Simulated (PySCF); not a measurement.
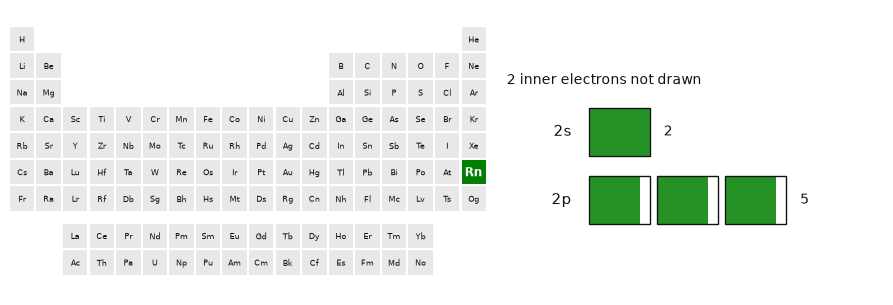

*Left, the place of radon in the periodic table; right, the outer shells of the nominal configuration: a box for each of the 2l + 1 orbitals, shaded by the share of the shell that is filled, with the electron count at the right.*

Atomic calculation, with input and output: Rn⁷⁷⁺

System: Rn⁷⁷⁺, configuration 1s2 2s2 2p5, multiplicity 2.
Method: unrestricted PBE0, even-tempered 18s13p5d5f4g, spin-free X2C-1e, Gaussian nucleus (PySCF).

## Input
```python
from pyscf import gto, scf, dft, mp, cc
mol = gto.M(atom="Rn 0 0 0", charge=77, spin=1, symmetry="D2h",
            basis=gto.etbs([(0, 18, 60, 2.2), (1, 13, 78, 2.2), (2, 5, 300, 2.4), (3, 5, 450, 2.4), (4, 4, 680, 2.4)]),
            nucmod="G")
mf = dft.UKS(mol, xc="PBE0").sfx2c1e()
mf.irrep_nelec = {'Ag': (2, 2), 'B1u': (1, 1), 'B2u': (1, 1), 'B3u': (1, 0)}
mf.kernel()
```

The script is an equivalent of what the driver set up; the driver started from orbitals of its own, so the log can be shorter than this script's would be, and it computed the properties (radii, ⟨L²⟩, response) afterwards. It held the occupations shell by shell, which the script's counts by irreducible representation don't always enforce.

Hardware: 1 CPU thread, shared host.

## Log (extracts)
```
damping factor = 0
level_shift factor = 0
DIIS = <class 'pyscf.scf.diis.CDIIS'>
diis_start_cycle = 1
diis_space = 10
diis_damp = 0
SCF conv_tol = 1e-09
SCF conv_tol_grad = None
number electrons alpha = 5  beta = 4
XC functionals = PBE0
    C. Adamo and V. Barone.,  J. Chem. Phys. 110, 6158 (1999)
    M. Ernzerhof and G. E. Scuseria.,  J. Chem. Phys. 110, 5029 (1999)
cycle= 1 E= -14672.4437209826  delta_E= -0.0125  |g|= 0.0256  |ddm|= 0.00395
cycle= 2 E= -14672.4437212857  delta_E= -3.03e-07  |g|= 0.000212  |ddm|= 1.88e-05
cycle= 3 E= -14672.4437212857  delta_E= -3.09e-11  |g|= 1.89e-06  |ddm|= 1.59e-07
converged SCF energy = -14672.4437212857  <S^2> = 0.75000581  2S+1 = 2.0000058
```

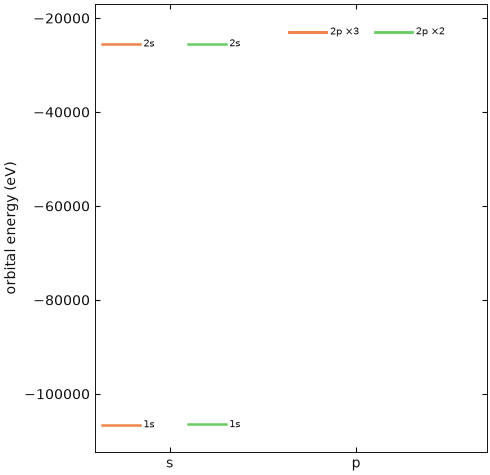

*Orbital energies of the mean field, from the top down to −106.5 keV, by angular momentum, α spin at the left of each column and β at the right; ×n counts the orbitals under one label.*

The highest filled orbital is 2p β at −22.88 keV, the lowest empty one p β at −22.76 keV.

## Summary

```
      quantity                    value
       outcome                converged
  total energy      −14672.4437 hartree
          ⟨S²⟩                    0.750
          ⟨L²⟩                     2.00
SCF iterations                        3
      CPU time  2.7 s (integrals apart)
```
